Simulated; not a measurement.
## Run report: CH7BN2, molecular dynamics (part 1 of 3)

CH7BN2, computed with RKS PBE0-D4/def2-SVP.

It belongs to a series of runs on one base structure; here: dynamics from the start. Figures and captions count atoms from 1; the log counts them from 0 in places.

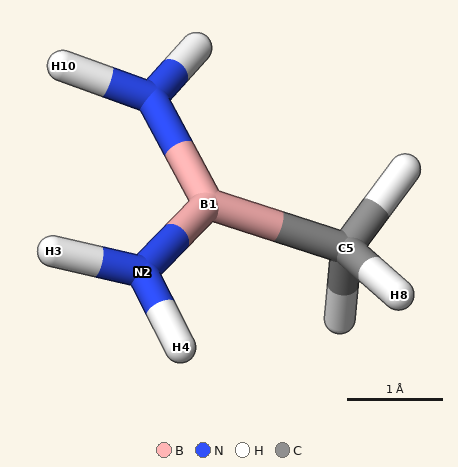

Fig. 1: The input geometry (stick view, seen at a tilt; atoms are numbered from 1 in the order of the input). Bond lengths as drawn: B–C 1.59 Å, B–N 1.42 Å, C–H 1.10 Å and H–N 1.01 Å.

Input:
```yaml
crystal:
  periodic: [false, false, false]
  atoms:
    - { symbol: B, position_ang: [-0.040089, -0.000169, 0.023368] }
    - { symbol: "N", position_ang: [-0.028971, -0.10116, 1.437929] }
    - { symbol: H, position_ang: [-0.856078, -0.215063, 2.00665] }
    - { symbol: H, position_ang: [0.826874, -0.082077, 1.971434] }
    - { symbol: C, position_ang: [1.332853, 0.120114, -0.767219] }
    - { symbol: H, position_ang: [1.715733, -0.883484, -1.020689] }
    - { symbol: H, position_ang: [1.22626, 0.6715, -1.714809] }
    - { symbol: H, position_ang: [2.115743, 0.622544, -0.177318] }
    - { symbol: "N", position_ang: [-1.262925, -0.031242, -0.694272] }
    - { symbol: H, position_ang: [-2.171361, -0.139949, -0.26596] }
    - { symbol: H, position_ang: [-1.297839, 0.038886, -1.699914] }
basis:
  gaussian: { orbitals: def2-SVP }
hamiltonian:
  xc: pbe0
  dispersion: d4
md:
  timestep: 0.5
  n_steps: 166
  ensemble: nvt_nose_hoover
  temperature: 3000.0
  initial_velocities: maxwell_boltzmann
  seed: 392728
  nose_hoover: { tau: 50.0, chain_length: 5 }
```

Hardware: 2 threads of AMD EPYC (Zen 3), 32 GiB of memory available, shared host.

Launched with:
```bash
dft run input.yaml --threads 2 --pin off --max-ram 3072MiB --backend cpu --events-out ev --progress --plain --runs-dir out
```

Output:
```
Engine: dft, x86_64-unknown-linux-gnu
Functional definition: PBE0
  parameter a = 0.25
  parameter kappa = 0.804
  parameter beta = 0.06672455060314922
  exchange = (1 - a)*pbe_x(kappa = kappa, mu = beta*pi^2/3) + a*exact_x
  correlation = pbe_c(beta = beta)
1036 factors; integrals over basis functions are off by at most 4.8e-4 eV
mean field evaluation 1: about -4790.1463 eV, gradient 7.1e1 eV
mean field evaluation 2: about -4786.1481 eV, gradient 8.1e1 eV
mean field evaluation 4: about -4800.8679 eV, gradient 2.6e0 eV
mean field evaluation 8: about -4800.8783 eV, gradient 4.9e-2 eV
mean field -4800.87826807 eV, -176.4290221996 hartree, gradient 4.9e-5 eV, S^2 0.000000; 0 other end points of the search recorded, 0 dependent functions left out
the calculation of the forces begins
reference -4800.87829364 eV, -176.4290231391 hartree; 16, 16 occupied and 75, 75 virtual orbitals, 1036 factors
md step     0: t =     0.00 fs  T =  3000.0 K  F+E_penalty+E_count = -4801.01276433 eV  E_kin = 3.490020 eV  conserved = -4797.52274436 eV  (23 SCF iters)
these checks for a lower state are left out or cut short: starts, cluster_reference, orbital_swaps, neighbouring_geometries, increment
1036 factors; integrals over basis functions are off by at most 4.7e-4 eV
mean field evaluation 16: about -4800.8339 eV, gradient 2.6e-2 eV
mean field -4800.82965609 eV, -176.4272357420 hartree, gradient 2.7e-5 eV, S^2 0.000000; 0 other end points of the search recorded, 0 dependent functions left out
the calculation of the forces begins
reference -4800.82968162 eV, -176.4272366803 hartree; 16, 16 occupied and 75, 75 virtual orbitals, 1036 factors
md step     1: t =     0.50 fs  T =  2958.9 K  F+E_penalty+E_count = -4800.96443737 eV  E_kin = 3.442188 eV  conserved = -4797.52225017 eV  (23 SCF iters, 3 dispersion substeps)
[... from here on the SCF iterations and repeated set-up lines of each step are left out, up to the last step ...]
md step     2: t =     1.00 fs  T =  2844.2 K  F+E_penalty+E_count = -4800.82934476 eV  E_kin = 3.308715 eV  conserved = -4797.52064330 eV  (23 SCF iters, 3 dispersion substeps)
md step     3: t =     1.50 fs  T =  2678.4 K  F+E_penalty+E_count = -4800.63446339 eV  E_kin = 3.115933 eV  conserved = -4797.51858996 eV  (24 SCF iters, 3 dispersion substeps)
md step     4: t =     2.00 fs  T =  2490.6 K  F+E_penalty+E_count = -4800.41412044 eV  E_kin = 2.897387 eV  conserved = -4797.51690101 eV  (23 SCF iters, 3 dispersion substeps)
md step     5: t =     2.50 fs  T =  2304.9 K  F+E_penalty+E_count = -4800.19716451 eV  E_kin = 2.681433 eV  conserved = -4797.51609330 eV  (23 SCF iters, 3 dispersion substeps)
md step     6: t =     3.00 fs  T =  2134.7 K  F+E_penalty+E_count = -4799.99878693 eV  E_kin = 2.483379 eV  conserved = -4797.51606962 eV  (23 SCF iters, 3 dispersion substeps)
md step     7: t =     3.50 fs  T =  1982.4 K  F+E_penalty+E_count = -4799.82145140 eV  E_kin = 2.306159 eV  conserved = -4797.51636876 eV  (24 SCF iters, 3 dispersion substeps)
md step     8: t =     4.00 fs  T =  1845.2 K  F+E_penalty+E_count = -4799.66159174 eV  E_kin = 2.146582 eV  conserved = -4797.51662383 eV  (24 SCF iters, 3 dispersion substeps)
md step     9: t =     4.50 fs  T =  1720.2 K  F+E_penalty+E_count = -4799.51555037 eV  E_kin = 2.001138 eV  conserved = -4797.51668616 eV  (24 SCF iters, 3 dispersion substeps)
md step    10: t =     5.00 fs  T =  1606.6 K  F+E_penalty+E_count = -4799.38247221 eV  E_kin = 1.869048 eV  conserved = -4797.51647954 eV  (24 SCF iters, 3 dispersion substeps)
md step    11: t =     5.50 fs  T =  1507.5 K  F+E_penalty+E_count = -4799.26573277 eV  E_kin = 1.753724 eV  conserved = -4797.51596399 eV  (24 SCF iters, 3 dispersion substeps)
md step    12: t =     6.00 fs  T =  1429.3 K  F+E_penalty+E_count = -4799.17318666 eV  E_kin = 1.662810 eV  conserved = -4797.51535155 eV  (24 SCF iters, 3 dispersion substeps)
md step    13: t =     6.50 fs  T =  1379.1 K  F+E_penalty+E_count = -4799.11341440 eV  E_kin = 1.604316 eV  conserved = -4797.51522128 eV  (24 SCF iters, 3 dispersion substeps)
md step    14: t =     7.00 fs  T =  1356.8 K  F+E_penalty+E_count = -4799.08705716 eV  E_kin = 1.578411 eV  conserved = -4797.51605964 eV  (24 SCF iters, 3 dispersion substeps)
md step    15: t =     7.50 fs  T =  1350.8 K  F+E_penalty+E_count = -4799.08015133 eV  E_kin = 1.571458 eV  conserved = -4797.51755949 eV  (24 SCF iters, 3 dispersion substeps)
md step    16: t =     8.00 fs  T =  1341.6 K  F+E_penalty+E_count = -4799.06898738 eV  E_kin = 1.560766 eV  conserved = -4797.51870696 eV  (24 SCF iters, 3 dispersion substeps)
md step    17: t =     8.50 fs  T =  1313.9 K  F+E_penalty+E_count = -4799.03500272 eV  E_kin = 1.528526 eV  conserved = -4797.51873164 eV  (24 SCF iters, 3 dispersion substeps)
md step    18: t =     9.00 fs  T =  1266.1 K  F+E_penalty+E_count = -4798.97646838 eV  E_kin = 1.472872 eV  conserved = -4797.51774344 eV  (24 SCF iters, 3 dispersion substeps)
md step    19: t =     9.50 fs  T =  1209.8 K  F+E_penalty+E_count = -4798.90770122 eV  E_kin = 1.407429 eV  conserved = -4797.51640333 eV  (24 SCF iters, 3 dispersion substeps)
md step    20: t =    10.00 fs  T =  1162.7 K  F+E_penalty+E_count = -4798.84966236 eV  E_kin = 1.352569 eV  conserved = -4797.51529535 eV  (24 SCF iters, 3 dispersion substeps)
md step    21: t =    10.50 fs  T =  1139.9 K  F+E_penalty+E_count = -4798.82050974 eV  E_kin = 1.326101 eV  conserved = -4797.51478767 eV  (24 SCF iters, 3 dispersion substeps)
md step    22: t =    11.00 fs  T =  1148.9 K  F+E_penalty+E_count = -4798.82894824 eV  E_kin = 1.336535 eV  conserved = -4797.51512650 eV  (24 SCF iters, 3 dispersion substeps)
md step    23: t =    11.50 fs  T =  1185.5 K  F+E_penalty+E_count = -4798.87012646 eV  E_kin = 1.379161 eV  conserved = -4797.51623318 eV  (24 SCF iters, 3 dispersion substeps)
md step    24: t =    12.00 fs  T =  1235.7 K  F+E_penalty+E_count = -4798.92696468 eV  E_kin = 1.437500 eV  conserved = -4797.51755685 eV  (24 SCF iters, 3 dispersion substeps)
md step    25: t =    12.50 fs  T =  1281.9 K  F+E_penalty+E_count = -4798.97847989 eV  E_kin = 1.491238 eV  conserved = -4797.51845090 eV  (24 SCF iters, 3 dispersion substeps)
md step    26: t =    13.00 fs  T =  1311.5 K  F+E_penalty+E_count = -4799.00975288 eV  E_kin = 1.525735 eV  conserved = -4797.51861806 eV  (24 SCF iters, 3 dispersion substeps)
md step    27: t =    13.50 fs  T =  1321.4 K  F+E_penalty+E_count = -4799.01710966 eV  E_kin = 1.537229 eV  conserved = -4797.51810473 eV  (24 SCF iters, 3 dispersion substeps)
md step    28: t =    14.00 fs  T =  1317.8 K  F+E_penalty+E_count = -4799.00806701 eV  E_kin = 1.533048 eV  conserved = -4797.51705602 eV  (24 SCF iters, 3 dispersion substeps)
md step    29: t =    14.50 fs  T =  1314.7 K  F+E_penalty+E_count = -4798.99910432 eV  E_kin = 1.529450 eV  conserved = -4797.51567724 eV  (24 SCF iters, 3 dispersion substeps)
md step    30: t =    15.00 fs  T =  1330.3 K  F+E_penalty+E_count = -4799.01181151 eV  E_kin = 1.547581 eV  conserved = -4797.51444099 eV  (24 SCF iters, 3 dispersion substeps)
md step    31: t =    15.50 fs  T =  1380.1 K  F+E_penalty+E_count = -4799.06496682 eV  E_kin = 1.605560 eV  conserved = -4797.51409653 eV  (24 SCF iters, 3 dispersion substeps)
md step    32: t =    16.00 fs  T =  1467.8 K  F+E_penalty+E_count = -4799.16313320 eV  E_kin = 1.707585 eV  conserved = -4797.51513635 eV  (24 SCF iters, 3 dispersion substeps)
md step    33: t =    16.50 fs  T =  1579.5 K  F+E_penalty+E_count = -4799.28962510 eV  E_kin = 1.837456 eV  conserved = -4797.51719329 eV  (25 SCF iters, 3 dispersion substeps)
md step    34: t =    17.00 fs  T =  1688.2 K  F+E_penalty+E_count = -4799.41212557 eV  E_kin = 1.963975 eV  conserved = -4797.51920143 eV  (25 SCF iters, 3 dispersion substeps)
md step    35: t =    17.50 fs  T =  1767.3 K  F+E_penalty+E_count = -4799.49857082 eV  E_kin = 2.055980 eV  conserved = -4797.52020941 eV  (24 SCF iters, 3 dispersion substeps)
md step    36: t =    18.00 fs  T =  1802.0 K  F+E_penalty+E_count = -4799.53172985 eV  E_kin = 2.096359 eV  conserved = -4797.51996326 eV  (24 SCF iters, 3 dispersion substeps)
md step    37: t =    18.50 fs  T =  1793.7 K  F+E_penalty+E_count = -4799.51372021 eV  E_kin = 2.086676 eV  conserved = -4797.51885065 eV  (24 SCF iters, 3 dispersion substeps)
md step    38: t =    19.00 fs  T =  1755.5 K  F+E_penalty+E_count = -4799.46068737 eV  E_kin = 2.042285 eV  conserved = -4797.51751781 eV  (25 SCF iters, 3 dispersion substeps)
md step    39: t =    19.50 fs  T =  1704.4 K  F+E_penalty+E_count = -4799.39298677 eV  E_kin = 1.982853 eV  conserved = -4797.51656255 eV  (24 SCF iters, 3 dispersion substeps)
md step    40: t =    20.00 fs  T =  1653.1 K  F+E_penalty+E_count = -4799.32573523 eV  E_kin = 1.923125 eV  conserved = -4797.51632583 eV  (24 SCF iters, 3 dispersion substeps)
md step    41: t =    20.50 fs  T =  1605.4 K  F+E_penalty+E_count = -4799.26330803 eV  E_kin = 1.867582 eV  conserved = -4797.51670554 eV  (24 SCF iters, 3 dispersion substeps)
md step    42: t =    21.00 fs  T =  1557.1 K  F+E_penalty+E_count = -4799.20045935 eV  E_kin = 1.811421 eV  conserved = -4797.51726125 eV  (24 SCF iters, 3 dispersion substeps)
md step    43: t =    21.50 fs  T =  1501.1 K  F+E_penalty+E_count = -4799.12849236 eV  E_kin = 1.746264 eV  conserved = -4797.51764834 eV  (24 SCF iters, 3 dispersion substeps)
md step    44: t =    22.00 fs  T =  1431.5 K  F+E_penalty+E_count = -4799.04058076 eV  E_kin = 1.665279 eV  conserved = -4797.51781460 eV  (24 SCF iters, 3 dispersion substeps)
md step    45: t =    22.50 fs  T =  1345.3 K  F+E_penalty+E_count = -4798.93336071 eV  E_kin = 1.565044 eV  conserved = -4797.51773514 eV  (25 SCF iters, 3 dispersion substeps)
md step    46: t =    23.00 fs  T =  1243.7 K  F+E_penalty+E_count = -4798.80795463 eV  E_kin = 1.446803 eV  conserved = -4797.51719479 eV  (24 SCF iters, 3 dispersion substeps)
md step    47: t =    23.50 fs  T =  1134.2 K  F+E_penalty+E_count = -4798.67312314 eV  E_kin = 1.319426 eV  conserved = -4797.51600524 eV  (24 SCF iters, 3 dispersion substeps)
md step    48: t =    24.00 fs  T =  1032.6 K  F+E_penalty+E_count = -4798.54748168 eV  E_kin = 1.201251 eV  conserved = -4797.51442188 eV  (25 SCF iters, 3 dispersion substeps)
md step    49: t =    24.50 fs  T =   959.0 K  F+E_penalty+E_count = -4798.45509843 eV  E_kin = 1.115642 eV  conserved = -4797.51322281 eV  (24 SCF iters, 3 dispersion substeps)
md step    50: t =    25.00 fs  T =   928.2 K  F+E_penalty+E_count = -4798.41376374 eV  E_kin = 1.079801 eV  conserved = -4797.51317806 eV  (25 SCF iters, 3 dispersion substeps)
md step    51: t =    25.50 fs  T =   940.5 K  F+E_penalty+E_count = -4798.42369523 eV  E_kin = 1.094089 eV  conserved = -4797.51438293 eV  (24 SCF iters, 3 dispersion substeps)
md step    52: t =    26.00 fs  T =   980.4 K  F+E_penalty+E_count = -4798.46611963 eV  E_kin = 1.140578 eV  conserved = -4797.51620621 eV  (25 SCF iters, 3 dispersion substeps)
md step    53: t =    26.50 fs  T =  1024.5 K  F+E_penalty+E_count = -4798.51268796 eV  E_kin = 1.191881 eV  conserved = -4797.51778979 eV  (24 SCF iters, 3 dispersion substeps)
md step    54: t =    27.00 fs  T =  1052.1 K  F+E_penalty+E_count = -4798.53874325 eV  E_kin = 1.223981 eV  conserved = -4797.51846630 eV  (24 SCF iters, 3 dispersion substeps)
md step    55: t =    27.50 fs  T =  1054.4 K  F+E_penalty+E_count = -4798.53388109 eV  E_kin = 1.226638 eV  conserved = -4797.51794199 eV  (25 SCF iters, 3 dispersion substeps)
md step    56: t =    28.00 fs  T =  1038.2 K  F+E_penalty+E_count = -4798.50639852 eV  E_kin = 1.207752 eV  conserved = -4797.51646974 eV  (24 SCF iters, 3 dispersion substeps)
md step    57: t =    28.50 fs  T =  1022.2 K  F+E_penalty+E_count = -4798.47906075 eV  E_kin = 1.189170 eV  conserved = -4797.51490147 eV  (24 SCF iters, 3 dispersion substeps)
md step    58: t =    29.00 fs  T =  1026.4 K  F+E_penalty+E_count = -4798.47598589 eV  E_kin = 1.194044 eV  conserved = -4797.51427208 eV  (25 SCF iters, 3 dispersion substeps)
md step    59: t =    29.50 fs  T =  1059.1 K  F+E_penalty+E_count = -4798.50715270 eV  E_kin = 1.232073 eV  conserved = -4797.51503687 eV  (25 SCF iters, 3 dispersion substeps)
md step    60: t =    30.00 fs  T =  1111.3 K  F+E_penalty+E_count = -4798.56149427 eV  E_kin = 1.292849 eV  conserved = -4797.51671849 eV  (24 SCF iters, 3 dispersion substeps)
md step    61: t =    30.50 fs  T =  1162.3 K  F+E_penalty+E_count = -4798.61372586 eV  E_kin = 1.352150 eV  conserved = -4797.51833261 eV  (25 SCF iters, 3 dispersion substeps)
md step    62: t =    31.00 fs  T =  1191.4 K  F+E_penalty+E_count = -4798.63910418 eV  E_kin = 1.385982 eV  conserved = -4797.51905059 eV  (24 SCF iters, 3 dispersion substeps)
md step    63: t =    31.50 fs  T =  1189.0 K  F+E_penalty+E_count = -4798.62635489 eV  E_kin = 1.383187 eV  conserved = -4797.51855197 eV  (24 SCF iters, 3 dispersion substeps)
md step    64: t =    32.00 fs  T =  1161.1 K  F+E_penalty+E_count = -4798.58295075 eV  E_kin = 1.350779 eV  conserved = -4797.51706698 eV  (24 SCF iters, 3 dispersion substeps)
md step    65: t =    32.50 fs  T =  1126.8 K  F+E_penalty+E_count = -4798.53173880 eV  E_kin = 1.310837 eV  conserved = -4797.51522838 eV  (24 SCF iters, 3 dispersion substeps)
md step    66: t =    33.00 fs  T =  1109.8 K  F+E_penalty+E_count = -4798.50112262 eV  E_kin = 1.291026 eV  conserved = -4797.51381241 eV  (24 SCF iters, 3 dispersion substeps)
md step    67: t =    33.50 fs  T =  1128.3 K  F+E_penalty+E_count = -4798.51281666 eV  E_kin = 1.312645 eV  conserved = -4797.51345171 eV  (24 SCF iters, 3 dispersion substeps)
md step    68: t =    34.00 fs  T =  1187.0 K  F+E_penalty+E_count = -4798.57188990 eV  E_kin = 1.380921 eV  conserved = -4797.51431394 eV  (25 SCF iters, 3 dispersion substeps)
md step    69: t =    34.50 fs  T =  1274.2 K  F+E_penalty+E_count = -4798.66408201 eV  E_kin = 1.482339 eV  conserved = -4797.51595958 eV  (25 SCF iters, 3 dispersion substeps)
md step    70: t =    35.00 fs  T =  1367.4 K  F+E_penalty+E_count = -4798.76236501 eV  E_kin = 1.590770 eV  conserved = -4797.51765118 eV  (25 SCF iters, 3 dispersion substeps)
md step    71: t =    35.50 fs  T =  1442.9 K  F+E_penalty+E_count = -4798.83846153 eV  E_kin = 1.678547 eV  conserved = -4797.51873680 eV  (24 SCF iters, 3 dispersion substeps)
md step    72: t =    36.00 fs  T =  1484.8 K  F+E_penalty+E_count = -4798.87372935 eV  E_kin = 1.727333 eV  conserved = -4797.51868176 eV  (25 SCF iters, 3 dispersion substeps)
md step    73: t =    36.50 fs  T =  1493.1 K  F+E_penalty+E_count = -4798.86797402 eV  E_kin = 1.736963 eV  conserved = -4797.51714778 eV  (25 SCF iters, 3 dispersion substeps)
md step    74: t =    37.00 fs  T =  1486.9 K  F+E_penalty+E_count = -4798.84412699 eV  E_kin = 1.729742 eV  conserved = -4797.51453408 eV  (24 SCF iters, 3 dispersion substeps)
md step    75: t =    37.50 fs  T =  1498.5 K  F+E_penalty+E_count = -4798.84129526 eV  E_kin = 1.743297 eV  conserved = -4797.51233223 eV  (23 SCF iters, 3 dispersion substeps)
md step    76: t =    38.00 fs  T =  1555.1 K  F+E_penalty+E_count = -4798.89239789 eV  E_kin = 1.809165 eV  conserved = -4797.51221840 eV  (24 SCF iters, 3 dispersion substeps)
md step    77: t =    38.50 fs  T =  1659.0 K  F+E_penalty+E_count = -4798.99990016 eV  E_kin = 1.930016 eV  conserved = -4797.51442780 eV  (25 SCF iters, 3 dispersion substeps)
md step    78: t =    39.00 fs  T =  1784.5 K  F+E_penalty+E_count = -4799.13208500 eV  E_kin = 2.075956 eV  conserved = -4797.51746604 eV  (24 SCF iters, 3 dispersion substeps)
md step    79: t =    39.50 fs  T =  1894.5 K  F+E_penalty+E_count = -4799.24409676 eV  E_kin = 2.203957 eV  conserved = -4797.51952942 eV  (24 SCF iters, 3 dispersion substeps)
md step    80: t =    40.00 fs  T =  1962.6 K  F+E_penalty+E_count = -4799.30454437 eV  E_kin = 2.283169 eV  conserved = -4797.51978246 eV  (25 SCF iters, 3 dispersion substeps)
md step    81: t =    40.50 fs  T =  1984.3 K  F+E_penalty+E_count = -4799.30898238 eV  E_kin = 2.308468 eV  conserved = -4797.51845572 eV  (25 SCF iters, 3 dispersion substeps)
md step    82: t =    41.00 fs  T =  1975.9 K  F+E_penalty+E_count = -4799.27736795 eV  E_kin = 2.298606 eV  conserved = -4797.51636554 eV  (24 SCF iters, 3 dispersion substeps)
md step    83: t =    41.50 fs  T =  1963.8 K  F+E_penalty+E_count = -4799.24187520 eV  E_kin = 2.284622 eV  conserved = -4797.51447108 eV  (25 SCF iters, 3 dispersion substeps)
md step    84: t =    42.00 fs  T =  1973.1 K  F+E_penalty+E_count = -4799.23199704 eV  E_kin = 2.295337 eV  conserved = -4797.51352331 eV  (24 SCF iters, 3 dispersion substeps)
md step    85: t =    42.50 fs  T =  2016.3 K  F+E_penalty+E_count = -4799.26266437 eV  E_kin = 2.345682 eV  conserved = -4797.51378781 eV  (25 SCF iters, 3 dispersion substeps)
md step    86: t =    43.00 fs  T =  2090.7 K  F+E_penalty+E_count = -4799.32979809 eV  E_kin = 2.432202 eV  conserved = -4797.51495219 eV  (24 SCF iters, 3 dispersion substeps)
md step    87: t =    43.50 fs  T =  2180.8 K  F+E_penalty+E_count = -4799.41468580 eV  E_kin = 2.537033 eV  conserved = -4797.51638034 eV  (24 SCF iters, 3 dispersion substeps)
md step    88: t =    44.00 fs  T =  2266.6 K  F+E_penalty+E_count = -4799.49341960 eV  E_kin = 2.636770 eV  conserved = -4797.51760130 eV  (24 SCF iters, 3 dispersion substeps)
md step    89: t =    44.50 fs  T =  2329.4 K  F+E_penalty+E_count = -4799.54447523 eV  E_kin = 2.709860 eV  conserved = -4797.51847955 eV  (24 SCF iters, 3 dispersion substeps)
md step    90: t =    45.00 fs  T =  2355.4 K  F+E_penalty+E_count = -4799.55180378 eV  E_kin = 2.740074 eV  conserved = -4797.51887488 eV  (25 SCF iters, 3 dispersion substeps)
```

The PBE0-D4/def2-SVP dynamics run behind this (11 atoms in its input) took 5.1 min of wall time on 2 threads of AMD EPYC 7R43 (Zen 3). The machine was shared with other jobs. The program was a development build.
